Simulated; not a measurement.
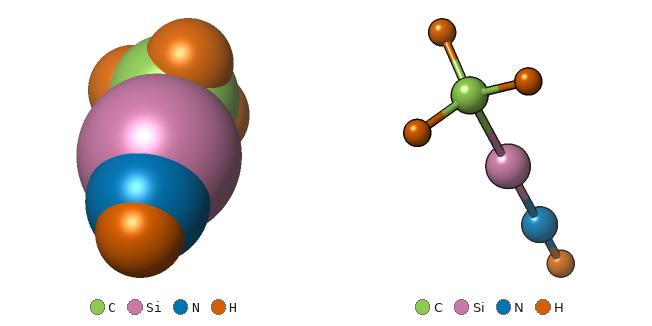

(Drawn from a calculation with the program.)

The same structure drawn twice, from different directions.

State: charge +1, singlet.

Describe the molecule.

The species is CH₄NSi⁺. The point group is C3v. Coordination: 1 C tetrahedral; 1 Si linear; 1 N linear.

The PBE0-D4/def2-TZVP run behind this (7 atoms in its input) took 19 s of wall time on 2 threads of Intel Xeon Platinum 8259CL. The host was shared with other jobs. The program was a development build.
